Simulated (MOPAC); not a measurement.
**Geometry relaxation, with input and output: C₄H₁₂N₂ (part 1 of 2)**

- system: C₄H₁₂N₂ (1,2-diamino-2-methylpropane)
- method: AM1, closed shell (MOPAC 23.2.5)

The atoms were displaced at random from an optimised geometry.

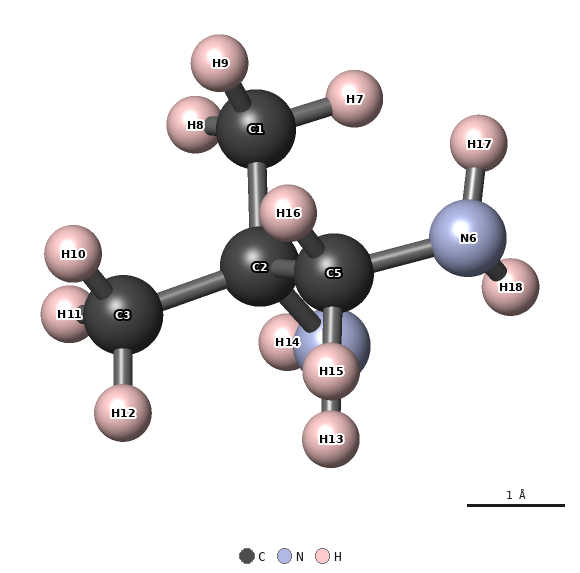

Figure 1. The starting structure (ball-and-stick view, seen at a tilt; atoms are numbered from 1 in the order of the input).

Key numbers:

```json
{"quantity": "outcome", "value": "converged"}
{"quantity": "total energy", "value": "−40.141805 hartree"}
{"quantity": "dispersion energy", "value": "0.000000 hartree"}
{"quantity": "heat of formation", "value": "−21.30 kcal/mol"}
{"quantity": "basis functions", "value": "36"}
{"quantity": "largest force", "value": "0.001 eV/Å"}
{"quantity": "HOMO", "value": "−9.52 eV"}
{"quantity": "LUMO", "value": "3.37 eV"}
{"quantity": "dipole moment", "value": "2.33 D"}
{"quantity": "hardware", "value": "1 thread of Arm Neoverse N1, 98 GiB of memory available, shared host"}
{"quantity": "peak memory", "value": "0.1 GiB"}
```

Notes:

MOPAC's energies along a path are heats of formation.

Input (c4h12n2.mop):
```
MULLIK SINGLET GNORM=0.05 DISP CYCLES=300 BONDS EF AM1 AUX(PRECISION=6) T=10M THREADS=1
1,2-diamino-2-methylpropane, AM1

C      0.340065    -1.369595     0.597678
C      0.169735    -0.073792    -0.205349
C      1.529961     0.395232    -0.723033
N     -0.787737    -0.351436    -1.291725
C     -0.444505     1.064743     0.659131
N     -1.779146     0.784152     1.139438
H     -0.655196    -1.764000     0.875367
H      0.870166    -2.108509     0.017838
H      0.894299    -1.160027     1.528619
H      2.209316     0.575907     0.100804
H      1.973829    -0.381520    -1.367802
H      1.438091     1.305334    -1.312118
H     -0.874081     0.475580    -1.882907
H     -0.427969    -1.098373    -1.860444
H     -0.511461     1.972659     0.062914
H      0.190219     1.263526     1.488548
H     -1.785607     0.007330     1.801573
H     -2.368720     0.503797     0.388494
```

Launched with:
```bash
mopac c4h12n2.mop
```

The program's output:
```
MOPAC v23.2.5
AM1 CALCULATION RESULTS

 *  AM1        - The AM1 Hamiltonian to be used
 *  SINGLET    - SPIN STATE DEFINED AS A SINGLET
 *  EF         - USE EF ROUTINE FOR MINIMUM SEARCH
 *  THREADS=1  - MULTI-THREADING NOT USED
 *  CYCLES=    - DO A MAXIMUM OF 300 STEPS
 *  GNORM      - EXIT WHEN GRADIENT NORM DROPS BELOW 0.050
 *  AUX        - OUTPUT AUXILIARY INFORMATION
 *  DISP       - PRINT DISPERSION AND HYDROGEN BOND ENERGIES
 *  BONDS      - FINAL BOND-ORDER MATRIX TO BE PRINTED
 *  MULLIK     - THE MULLIKEN ANALYSIS TO BE PERFORMED
MULLIK SINGLET GNORM=0.05 DISP CYCLES=300 BONDS EF AM1 AUX(PRECISION=6) T=10M THREADS=1
 1,2-diamino-2-methylpropane, AM1

   ATOM   CHEMICAL          X               Y               Z
  NUMBER   SYMBOL      (ANGSTROMS)     (ANGSTROMS)     (ANGSTROMS)

     1       C          0.34006500  *  -1.36959500  *   0.59767800  *
     2       C          0.16973500  *  -0.07379200  *  -0.20534900  *
     3       C          1.52996100  *   0.39523200  *  -0.72303300  *
     4       N         -0.78773700  *  -0.35143600  *  -1.29172500  *
     5       C         -0.44450500  *   1.06474300  *   0.65913100  *
     6       N         -1.77914600  *   0.78415200  *   1.13943800  *
     7       H         -0.65519600  *  -1.76400000  *   0.87536700  *
     8       H          0.87016600  *  -2.10850900  *   0.01783800  *
     9       H          0.89429900  *  -1.16002700  *   1.52861900  *
    10       H          2.20931600  *   0.57590700  *   0.10080400  *
    11       H          1.97382900  *  -0.38152000  *  -1.36780200  *
    12       H          1.43809100  *   1.30533400  *  -1.31211800  *
    13       H         -0.87408100  *   0.47558000  *  -1.88290700  *
    14       H         -0.42796900  *  -1.09837300  *  -1.86044400  *
    15       H         -0.51146100  *   1.97265900  *   0.06291400  *
    16       H          0.19021900  *   1.26352600  *   1.48854800  *
    17       H         -1.78560700  *   0.00733000  *   1.80157300  *
    18       H         -2.36872000  *   0.50379700  *   0.38849400  *

          CARTESIAN COORDINATES

    NO.       ATOM           X           Y           Z

     1         C          0.3401     -1.3696      0.5977
     2         C          0.1697     -0.0738     -0.2053
     3         C          1.5300      0.3952     -0.7230
     4         N         -0.7877     -0.3514     -1.2917
     5         C         -0.4445      1.0647      0.6591
     6         N         -1.7791      0.7842      1.1394
     7         H         -0.6552     -1.7640      0.8754
     8         H          0.8702     -2.1085      0.0178
     9         H          0.8943     -1.1600      1.5286
    10         H          2.2093      0.5759      0.1008
    11         H          1.9738     -0.3815     -1.3678
    12         H          1.4381      1.3053     -1.3121
    13         H         -0.8741      0.4756     -1.8829
    14         H         -0.4280     -1.0984     -1.8604
    15         H         -0.5115      1.9727      0.0629
    16         H          0.1902      1.2635      1.4885
    17         H         -1.7856      0.0073      1.8016
    18         H         -2.3687      0.5038      0.3885

           Empirical Formula: C4 H12 N2  =    18 atoms

      MOLECULAR POINT GROUP   :   C1

 SINGLET STATE CALCULATION

      RHF CALCULATION, NO. OF DOUBLY OCCUPIED LEVELS = 19

          Geometry optimization using EF

          DIAGONAL MATRIX USED AS START HESSIAN
```

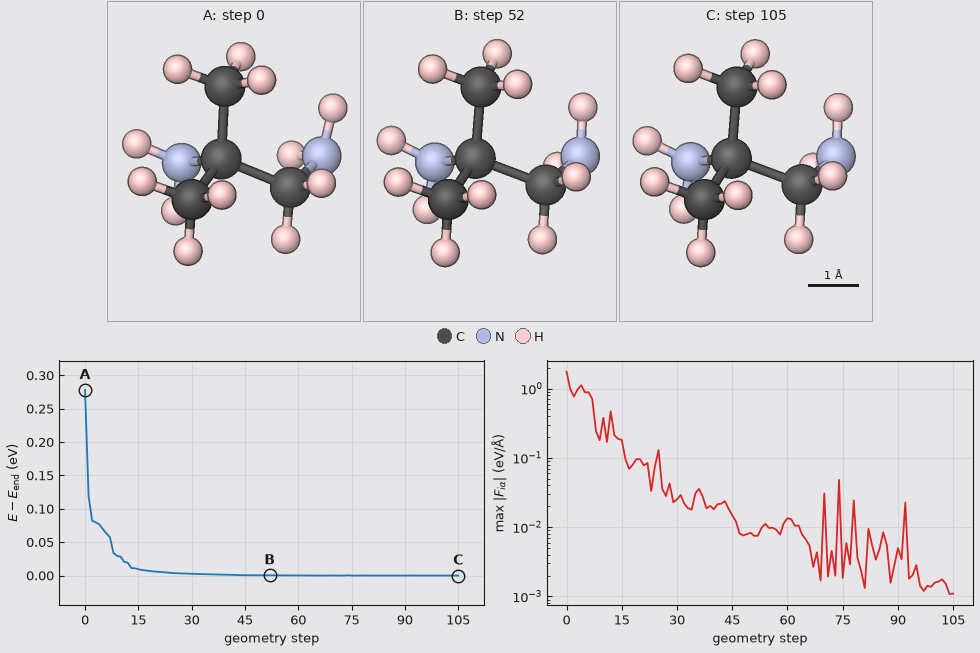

Figure 2. Frames of the relaxation (ball-and-stick view, seen at a tilt) above the curves, on which the letters mark them (steps are counted from 0).

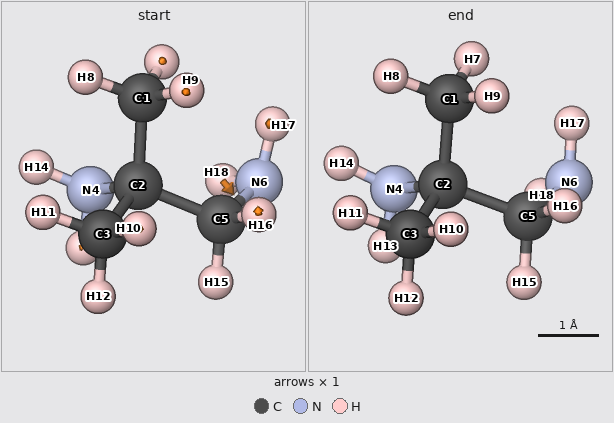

Figure 3. Before (left) and after (right) the relaxation, at one scale (ball-and-stick view, seen at a tilt). The orange arrows give the displacements, at true length. The largest move after the best rigid fit is that of H18, 0.33 Å. By element the largest moves are H 0.33 Å, N 0.06 Å, C 0.06 Å. Distances before and after: C5–H16 1.063 → 1.126 Å, C5–H15 1.088 → 1.126 Å, C1–H8 1.079 → 1.117 Å, C3–H12 1.088 → 1.116 Å. Among the angles that change: C1–C2–N4 107.4° → 110.7°, C1–C2–C5 111.8° → 108.6°, C2–C5–N6 114.0° → 117.2°. Over 105 geometry steps the energy falls by 0.278 eV. Largest force component: 1.8 eV/Å at the start, 0.0011 eV/Å at the end. (Atoms are counted from 1 in the order of the input.)

```
 CYCLE:     1 TIME:   0.004 TIME LEFT: 10.00M  GRAD.:   113.351 HEAT: -14.89674
 CYCLE:     2 TIME:   0.008 TIME LEFT: 10.00M  GRAD.:    61.447 HEAT: -18.55565
 CYCLE:     3 TIME:   0.008 TIME LEFT: 10.00M  GRAD.:    39.322 HEAT: -19.41004
 CYCLE:     4 TIME:   0.004 TIME LEFT: 10.00M  GRAD.:    47.045 HEAT: -19.46522
 CYCLE:     5 TIME:   0.004 TIME LEFT: 10.00M  GRAD.:    51.350 HEAT: -19.53364
 CYCLE:     6 TIME:   0.004 TIME LEFT: 10.00M  GRAD.:    50.853 HEAT: -19.69566
 CYCLE:     7 TIME:   0.004 TIME LEFT: 10.00M  GRAD.:    46.113 HEAT: -19.84677
 CYCLE:     8 TIME:   0.004 TIME LEFT: 10.00M  GRAD.:    46.708 HEAT: -19.97767
 CYCLE:     9 TIME:   0.004 TIME LEFT: 10.00M  GRAD.:    16.147 HEAT: -20.52400
 CYCLE:    10 TIME:   0.008 TIME LEFT: 10.00M  GRAD.:    12.189 HEAT: -20.62474
 CYCLE:    11 TIME:   0.004 TIME LEFT: 10.00M  GRAD.:    20.433 HEAT: -20.64973
 CYCLE:    12 TIME:   0.004 TIME LEFT: 10.00M  GRAD.:    10.756 HEAT: -20.83188
 CYCLE:    13 TIME:   0.004 TIME LEFT: 10.00M  GRAD.:    23.193 HEAT: -20.85503
 CYCLE:    14 TIME:   0.004 TIME LEFT: 10.00M  GRAD.:    11.984 HEAT: -21.04275
 CYCLE:    15 TIME:   0.004 TIME LEFT: 10.00M  GRAD.:    12.500 HEAT: -21.05289
 CYCLE:    16 TIME:   0.004 TIME LEFT: 10.00M  GRAD.:     9.790 HEAT: -21.08492
 CYCLE:    17 TIME:   0.008 TIME LEFT: 10.00M  GRAD.:     5.203 HEAT: -21.11234
 CYCLE:    18 TIME:   0.004 TIME LEFT: 10.00M  GRAD.:     4.599 HEAT: -21.12622
 CYCLE:    19 TIME:   0.000 TIME LEFT: 10.00M  GRAD.:     4.934 HEAT: -21.14372
 CYCLE:    20 TIME:   0.004 TIME LEFT: 10.00M  GRAD.:     5.083 HEAT: -21.15982
 CYCLE:    21 TIME:   0.004 TIME LEFT: 10.00M  GRAD.:     5.948 HEAT: -21.16739
 CYCLE:    22 TIME:   0.004 TIME LEFT: 10.00M  GRAD.:     3.638 HEAT: -21.18005
 CYCLE:    23 TIME:   0.004 TIME LEFT: 10.00M  GRAD.:     4.087 HEAT: -21.18653
 CYCLE:    24 TIME:   0.004 TIME LEFT: 10.00M  GRAD.:     2.520 HEAT: -21.19742
 CYCLE:    25 TIME:   0.004 TIME LEFT: 10.00M  GRAD.:     4.879 HEAT: -21.21095
 CYCLE:    26 TIME:   0.004 TIME LEFT: 10.00M  GRAD.:     4.926 HEAT: -21.21802
 CYCLE:    27 TIME:   0.004 TIME LEFT: 10.00M  GRAD.:     2.180 HEAT: -21.22698
 CYCLE:    28 TIME:   0.004 TIME LEFT: 10.00M  GRAD.:     2.021 HEAT: -21.23094
 CYCLE:    29 TIME:   0.000 TIME LEFT: 10.00M  GRAD.:     2.325 HEAT: -21.23432
 CYCLE:    30 TIME:   0.004 TIME LEFT: 10.00M  GRAD.:     1.677 HEAT: -21.23836
 CYCLE:    31 TIME:   0.004 TIME LEFT: 10.00M  GRAD.:     1.601 HEAT: -21.24350
 CYCLE:    32 TIME:   0.004 TIME LEFT: 10.00M  GRAD.:     1.789 HEAT: -21.24759
 CYCLE:    33 TIME:   0.004 TIME LEFT: 10.00M  GRAD.:     1.514 HEAT: -21.25177
 CYCLE:    34 TIME:   0.004 TIME LEFT: 10.00M  GRAD.:     1.078 HEAT: -21.25452
 CYCLE:    35 TIME:   0.004 TIME LEFT: 10.00M  GRAD.:     1.228 HEAT: -21.25726
 CYCLE:    36 TIME:   0.004 TIME LEFT: 10.00M  GRAD.:     1.443 HEAT: -21.26026
 CYCLE:    37 TIME:   0.004 TIME LEFT: 10.00M  GRAD.:     1.485 HEAT: -21.26345
 CYCLE:    38 TIME:   0.004 TIME LEFT: 10.00M  GRAD.:     1.379 HEAT: -21.26748
 CYCLE:    39 TIME:   0.004 TIME LEFT: 10.00M  GRAD.:     1.265 HEAT: -21.27075
 CYCLE:    40 TIME:   0.004 TIME LEFT: 10.00M  GRAD.:     1.299 HEAT: -21.27385
 CYCLE:    41 TIME:   0.004 TIME LEFT: 10.00M  GRAD.:     1.169 HEAT: -21.27621
 CYCLE:    42 TIME:   0.004 TIME LEFT: 10.00M  GRAD.:     1.213 HEAT: -21.27952
 CYCLE:    43 TIME:   0.004 TIME LEFT: 10.00M  GRAD.:     1.298 HEAT: -21.28373
 CYCLE:    44 TIME:   0.004 TIME LEFT: 10.00M  GRAD.:     1.254 HEAT: -21.28775
 CYCLE:    45 TIME:   0.004 TIME LEFT: 10.00M  GRAD.:     0.992 HEAT: -21.29051
 CYCLE:    46 TIME:   0.004 TIME LEFT: 10.00M  GRAD.:     0.762 HEAT: -21.29218
 CYCLE:    47 TIME:   0.004 TIME LEFT: 10.00M  GRAD.:     0.634 HEAT: -21.29330
 CYCLE:    48 TIME:   0.004 TIME LEFT: 10.00M  GRAD.:     0.534 HEAT: -21.29402
 CYCLE:    49 TIME:   0.004 TIME LEFT: 10.00M  GRAD.:     0.451 HEAT: -21.29462
 CYCLE:    50 TIME:   0.004 TIME LEFT: 10.00M  GRAD.:     0.454 HEAT: -21.29509
 CYCLE:    51 TIME:   0.004 TIME LEFT: 10.00M  GRAD.:     0.468 HEAT: -21.29553
 CYCLE:    52 TIME:   0.000 TIME LEFT: 10.00M  GRAD.:     0.451 HEAT: -21.29592
 CYCLE:    53 TIME:   0.004 TIME LEFT: 10.00M  GRAD.:     0.460 HEAT: -21.29625
 CYCLE:    54 TIME:   0.004 TIME LEFT: 10.00M  GRAD.:     0.522 HEAT: -21.29671
 CYCLE:    55 TIME:   0.004 TIME LEFT: 10.00M  GRAD.:     0.577 HEAT: -21.29735
 CYCLE:    56 TIME:   0.004 TIME LEFT: 10.00M  GRAD.:     0.608 HEAT: -21.29813
 CYCLE:    57 TIME:   0.004 TIME LEFT: 10.00M  GRAD.:     0.560 HEAT: -21.29868
 CYCLE:    58 TIME:   0.004 TIME LEFT: 10.00M  GRAD.:     0.493 HEAT: -21.29922
 CYCLE:    59 TIME:   0.004 TIME LEFT: 10.00M  GRAD.:     0.496 HEAT: -21.29973
 CYCLE:    60 TIME:   0.004 TIME LEFT: 10.00M  GRAD.:     0.525 HEAT: -21.30021
 CYCLE:    61 TIME:   0.004 TIME LEFT: 10.00M  GRAD.:     0.531 HEAT: -21.30070
 CYCLE:    62 TIME:   0.004 TIME LEFT: 10.00M  GRAD.:     0.561 HEAT: -21.30124
 CYCLE:    63 TIME:   0.004 TIME LEFT: 10.00M  GRAD.:     0.627 HEAT: -21.30188
 CYCLE:    64 TIME:   0.004 TIME LEFT: 10.00M  GRAD.:     0.676 HEAT: -21.30253
 CYCLE:    65 TIME:   0.004 TIME LEFT: 10.00M  GRAD.:     0.531 HEAT: -21.30343
 CYCLE:    66 TIME:   0.004 TIME LEFT: 10.00M  GRAD.:     0.370 HEAT: -21.30376
 CYCLE:    67 TIME:   0.004 TIME LEFT: 10.00M  GRAD.:     0.318 HEAT: -21.30389
 CYCLE:    68 TIME:   0.004 TIME LEFT: 10.00M  GRAD.:     0.188 HEAT: -21.30402
 CYCLE:    69 TIME:   0.004 TIME LEFT: 10.00M  GRAD.:     0.237 HEAT: -21.30407
 CYCLE:    70 TIME:   0.004 TIME LEFT: 10.00M  GRAD.:     0.106 HEAT: -21.30411
 CYCLE:    71 TIME:   0.008 TIME LEFT: 10.00M  GRAD.:     1.848 HEAT: -21.30028
 CYCLE:    72 TIME:   0.004 TIME LEFT: 10.00M  GRAD.:     0.123 HEAT: -21.30410
 CYCLE:    73 TIME:   0.004 TIME LEFT: 10.00M  GRAD.:     0.232 HEAT: -21.30411
 CYCLE:    74 TIME:   0.000 TIME LEFT: 10.00M  GRAD.:     0.113 HEAT: -21.30415
 CYCLE:    75 TIME:   0.004 TIME LEFT: 10.00M  GRAD.:     2.632 HEAT: -21.29670
 CYCLE:    76 TIME:   0.004 TIME LEFT:  9.99M  GRAD.:     0.136 HEAT: -21.30414
 CYCLE:    77 TIME:   0.004 TIME LEFT:  9.99M  GRAD.:     0.301 HEAT: -21.30406
 CYCLE:    78 TIME:   0.004 TIME LEFT:  9.99M  GRAD.:     0.149 HEAT: -21.30417
 CYCLE:    79 TIME:   0.012 TIME LEFT:  9.99M  GRAD.:     1.288 HEAT: -21.30191
 CYCLE:    80 TIME:   0.004 TIME LEFT:  9.99M  GRAD.:     0.202 HEAT: -21.30417
 CYCLE:    81 TIME:   0.004 TIME LEFT:  9.99M  GRAD.:     0.117 HEAT: -21.30420
 CYCLE:    82 TIME:   0.004 TIME LEFT:  9.99M  GRAD.:     0.075 HEAT: -21.30423
 CYCLE:    83 TIME:   0.004 TIME LEFT:  9.99M  GRAD.:     0.477 HEAT: -21.30410
 CYCLE:    84 TIME:   0.004 TIME LEFT:  9.99M  GRAD.:     0.281 HEAT: -21.30417
 CYCLE:    85 TIME:   0.004 TIME LEFT:  9.99M  GRAD.:     0.191 HEAT: -21.30422
 CYCLE:    86 TIME:   0.000 TIME LEFT:  9.99M  GRAD.:     0.223 HEAT: -21.30424
 CYCLE:    87 TIME:   0.004 TIME LEFT:  9.99M  GRAD.:     0.375 HEAT: -21.30424
 CYCLE:    88 TIME:   0.004 TIME LEFT:  9.99M  GRAD.:     0.229 HEAT: -21.30432
 CYCLE:    89 TIME:   0.004 TIME LEFT:  9.99M  GRAD.:     0.096 HEAT: -21.30435
 CYCLE:    90 TIME:   0.004 TIME LEFT:  9.99M  GRAD.:     0.129 HEAT: -21.30437
 CYCLE:    91 TIME:   0.004 TIME LEFT:  9.99M  GRAD.:     0.206 HEAT: -21.30433
 CYCLE:    92 TIME:   0.004 TIME LEFT:  9.99M  GRAD.:     0.146 HEAT: -21.30437
 CYCLE:    93 TIME:   0.004 TIME LEFT:  9.99M  GRAD.:     1.020 HEAT: -21.30192
 CYCLE:    94 TIME:   0.004 TIME LEFT:  9.99M  GRAD.:     0.093 HEAT: -21.30444
 CYCLE:    95 TIME:   0.004 TIME LEFT:  9.99M  GRAD.:     0.086 HEAT: -21.30445
 CYCLE:    96 TIME:   0.004 TIME LEFT:  9.99M  GRAD.:     0.107 HEAT: -21.30447
 CYCLE:    97 TIME:   0.004 TIME LEFT:  9.99M  GRAD.:     0.083 HEAT: -21.30447
 CYCLE:    98 TIME:   0.004 TIME LEFT:  9.99M  GRAD.:     0.076 HEAT: -21.30447
 CYCLE:    99 TIME:   0.004 TIME LEFT:  9.99M  GRAD.:     0.097 HEAT: -21.30447
 CYCLE:   100 TIME:   0.000 TIME LEFT:  9.99M  GRAD.:     0.068 HEAT: -21.30448
 CYCLE:   101 TIME:   0.004 TIME LEFT:  9.99M  GRAD.:     0.067 HEAT: -21.30448
 CYCLE:   102 TIME:   0.004 TIME LEFT:  9.99M  GRAD.:     0.067 HEAT: -21.30448
 CYCLE:   103 TIME:   0.004 TIME LEFT:  9.99M  GRAD.:     0.073 HEAT: -21.30448
 CYCLE:   104 TIME:   0.004 TIME LEFT:  9.99M  GRAD.:     0.060 HEAT: -21.30448
 CYCLE:   105 TIME:   0.004 TIME LEFT:  9.99M  GRAD.:     0.051 HEAT: -21.30448
 CYCLE:   106 TIME:   0.004 TIME LEFT:  9.99M  GRAD.:     0.047 HEAT: -21.30448

     GRADIENT =  0.04722 IS LESS THAN CUTOFF =  0.05000

 -------------------------------------------------------------------------------
 MULLIK SINGLET GNORM=0.05 DISP CYCLES=300 BONDS EF AM1 AUX(PRECISION=6) T=10M THREADS=1
 1,2-diamino-2-methylpropane, AM1

     GEOMETRY OPTIMISED USING EIGENVECTOR FOLLOWING (EF).
     SCF FIELD WAS ACHIEVED

                              AM1 CALCULATION

          FINAL HEAT OF FORMATION =        -21.30448 KCAL/MOL =     -89.13795 KJ/MOL

          TOTAL ENERGY            =     -25189.36314 KCAL/MOL = ELECTRONIC ENERGY + CORE-CORE REPULSION
          ENERGY OF ATOMS         =      25168.05866 KCAL/MOL
                              SUM =        -21.30448 KCAL/MOL
          DISPERSION ENERGY       =          0.00000 KCAL/MOL
                              SUM =        -21.30448 KCAL/MOL = FINAL HEAT OF FORMATION

          TOTAL ENERGY            =      -1092.31417 EV
          ELECTRONIC ENERGY       =      -4794.91532 EV
          CORE-CORE REPULSION     =       3702.60115 EV
          COSMO AREA              =        137.68 SQUARE ANGSTROMS
          COSMO VOLUME            =        134.38 CUBIC ANGSTROMS

          GRADIENT NORM           =          0.04722          =       0.01113 PER ATOM
          IONIZATION POTENTIAL    =          9.520575 EV
          HOMO LUMO ENERGIES (EV) =         -9.521  3.371
          NO. OF FILLED LEVELS    =         19
          MOLECULAR WEIGHT        =         88.1522         POINT GROUP:  C1

          MOLECULAR DIMENSIONS (Angstroms)

            Atom       Atom       Distance
            H    18    H    11     4.95556
            H    13    H     9     4.10167
            H    15    H     8     3.35284

          SCF CALCULATIONS        =        116

          WALL-CLOCK TIME         =      0.434 SECONDS
          COMPUTATION TIME        =      0.432 SECONDS

   ATOM   CHEMICAL          X               Y               Z
  NUMBER   SYMBOL      (ANGSTROMS)     (ANGSTROMS)     (ANGSTROMS)
```
